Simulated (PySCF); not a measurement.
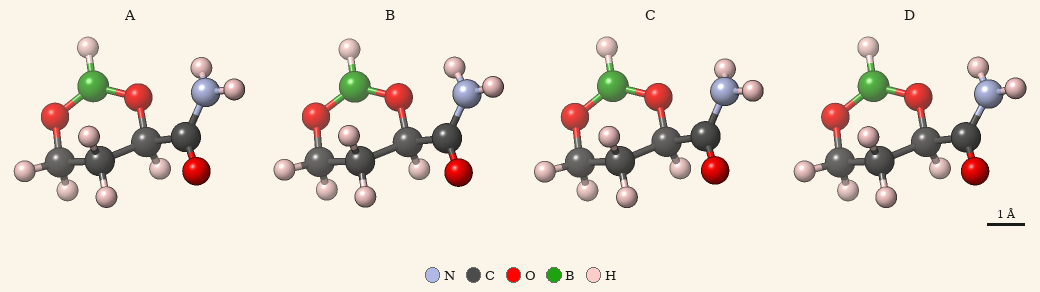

4 geometries from one relaxation of C₄H₈BNO₃, in shuffled order. The picture is a ball-and-stick view, seen at a tilt.

The start comes from GFN2-xTB. Its atoms were then displaced at random by about 0.01 Å.

Computed with PBE0-D3(BJ)/def2-SVP geometry optimisation, gas phase (PySCF 2.14.0, density-fitted response routines). 

Order the frames from highest to lowest energy.

B, C, A, D. They are steps 0, 1, 4, 13, at +0.143 eV, +0.085 eV, +0.022 eV relative to the last. After 13 geometry steps the energy has fallen by 0.143 eV. The largest move after the best rigid fit is that of an O atom, 0.14 Å. By element the largest moves are O 0.14 Å, H 0.11 Å, N 0.08 Å, C 0.06 Å, B 0.04 Å. Near-neighbour distances that change, for instance: C–C 1.557 → 1.518 Å, B–H 1.172 → 1.205 Å, H–N 0.981 → 1.011 Å, B–O 1.342 → 1.367 Å. Bond angles that change, for instance: C–N–H 116.6° → 119.7°, C–N–H 122.2° → 119.0°, C–C–H 107.1° → 109.9°.

A run of the PBE0-D3(BJ)/def2-SVP geometry optimisation behind this (17 atoms in its input) took 3.2 min of wall time on one thread of Arm Neoverse V2, with a peak memory of 0.69 GiB. The host was shared with other jobs, which can slow a run.
